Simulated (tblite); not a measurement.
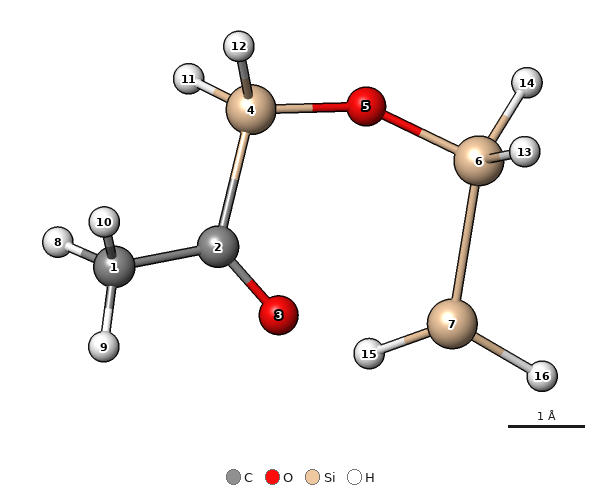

**Figure 1.** The input geometry (ball-and-stick view, seen at a tilt; atoms are numbered from 1 in the order of the input). Bond lengths as drawn: C–C 1.50 Å, C–H 1.09 Å, C–O 1.22 Å, C–Si 1.92 Å, H–Si 1.46 to 1.48 Å, O–Si 1.59 to 1.66 Å and Si–Si 2.27 Å.

## C2H9O2Si3: frequency calculation

- system: C2H9O2Si3, multiplicity 2, SMILES CC(=O)[SiH2]O[SiH2][SiH2]
- method: GFN2-xTB harmonic vibrations, gas phase (tblite 0.8.0)

It belongs to a series of runs on one base structure; here: H removed from Si.

Input file:
```
{"job": {"kind": "ir", "xc": "GFN2-xTB", "basis": "xTB"}, "charge": 0, "multiplicity": 2}
C      2.328495    -0.318195    -1.467907
C      1.018404    -0.216801    -0.734170
O      0.119889    -1.014220    -0.939193
Si     0.816785     1.208594     0.535126
O     -0.673115     1.166494     1.102642
Si    -2.231000     0.602606     1.030444
Si    -2.122949    -1.614585     0.570226
H      3.129500    -0.432088    -0.740429
H      2.332836    -1.158812    -2.158492
H      2.504809     0.608047    -2.010505
H      1.717525     0.968401     1.659922
H      1.042195     2.478042    -0.152212
H     -2.857377     1.383159    -0.052233
H     -2.712032     1.184503     2.296818
H     -1.054066    -2.473010     1.089957
H     -3.367497    -2.363188     0.830979
```

The first line tells a small driver script what to run in tblite; the rest is the geometry in Å.

Command:
```bash
OMP_NUM_THREADS=1 python <driver script> task.json out
```

Log:
```
mode    cm-1     km/mol
  1    -156.7      1.59
  2      32.2      0.03
  3      61.0      2.99
  4      68.4      2.91
  5      97.2      2.81
  6     117.8      2.95
  7     178.8      5.81
  8     203.9      2.49
  9     285.0      7.28
 10     324.0      3.74
 11     366.9     83.31
 12     390.9     50.97
 13     432.9     50.50
 14     436.2     79.23
 15     510.1     13.66
 16     542.0     80.59
 17     565.0      4.11
 18     592.4      8.38
 19     619.8     12.29
 20     626.3     45.81
 21     675.8     47.04
 22     754.5    603.32
 23     779.0    146.30
 24     812.3    393.00
 25     844.0    109.72
 26     945.4      3.65
 27     952.7    116.93
 28    1064.0    127.98
 29    1141.7    112.05
 30    1359.3     10.15
 31    1453.0      4.22
 32    1456.4     13.43
 33    1601.9    437.33
 34    2097.7    367.87
 35    2140.8    313.96
 36    2144.2    261.42
 37    2220.4    228.03
 38    2263.3    452.36
 39    2279.6    238.38
 40    3019.1     13.11
 41    3027.0      8.71
 42    3034.4     20.43
```

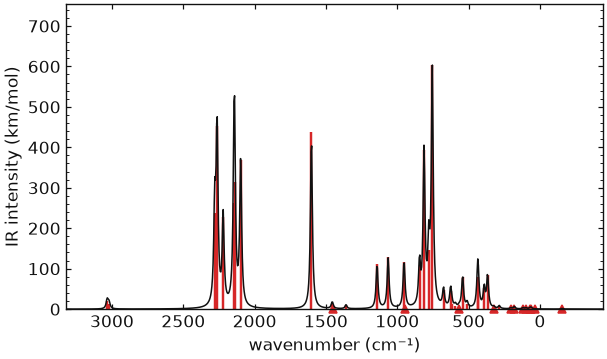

**Figure 2.** Harmonic infrared spectrum, unscaled: sticks (degenerate modes added up, dark ones marked on the axis) with a Lorentzian envelope of 16 cm⁻¹ full width, scaled to the tallest stick; imaginary modes are drawn at negative wavenumbers. 42 modes from 157i to 3034 cm⁻¹, 1 imaginary beyond 8i (157i cm⁻¹): a first-order saddle point, if the geometry is stationary. The strongest line is at 754 cm⁻¹ (603 km/mol).

Key numbers:

- outcome: converged
- total energy: −604.6343 eV
- zero-point energy: 60.7820 kcal/mol
- hardware: 1 CPU thread, shared host
- wall time: 0.69 s
- peak memory: 0.18 GiB

Hardware used: one thread of Arm Neoverse V2. The machine was shared with other jobs.
